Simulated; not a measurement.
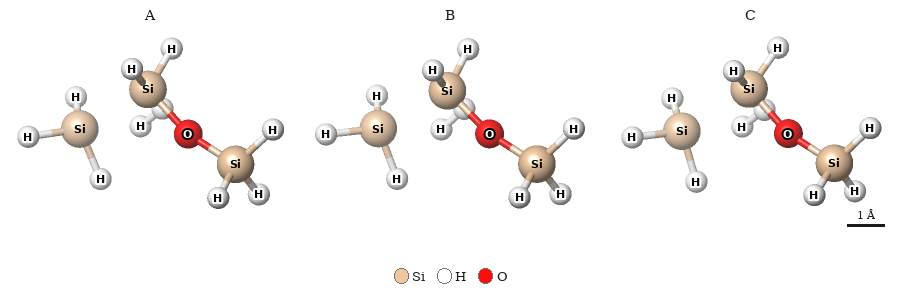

3 geometries from one constrained relaxation of Si₃H₁₀O, in shuffled order. A ball-and-stick model, seen at a tilt.

The reaction that was planned forms Si1–Si8, H2–H7 and breaks Si1–H2, H7–Si8 (atoms numbered from 1 in input order).

These are results of an electronic-structure code, RKS PBE0-D4/def2-SVP, not measurements. (held fixed: the distance between atoms 1 (Si) and 8 (Si), the distance between atoms 2 (H) and 7 (H), the distance between atoms 1 (Si) and 2 (H), the distance between atoms 7 (H) and 8 (Si), counting from 1; force threshold 0.04 eV/Å; at most 150 steps)

Put them in the order of the run, from the start to the converged end.

Answer. C, A, B. They are steps 0, 2, 5, at +7.63 kcal/mol, +0.37 kcal/mol relative to the last. An H atom moves most after the best rigid fit: 0.34 Å. Largest moves by element: H 0.34 Å, Si 0.12 Å, O 0.04 Å. Some distances before and after: O–Si 1.611 → 1.651 Å, H–Si 1.462 → 1.497 Å, H–Si 1.484 → 1.506 Å, O–Si 1.639 → 1.653 Å. Among the angles between lasting bonds that change: H–Si–H 115.7° → 111.0°, O–Si–H 106.5° → 110.7°, O–Si–H 104.8° → 108.9°. The energy falls by 7.63 kcal/mol in 5 geometry steps. The largest force component goes from 0.74 to 0.032 eV/Å.

Timing: the PBE0-D4/def2-SVP run behind this (14 atoms in its input) took 8 s of wall time on 8 threads of Arm Neoverse V1. Launch command: `dft run in.yaml --threads 8 --pin off --events-out ev --progress --plain --max-ram 19148MiB`. The host was shared, and the program was a development build.
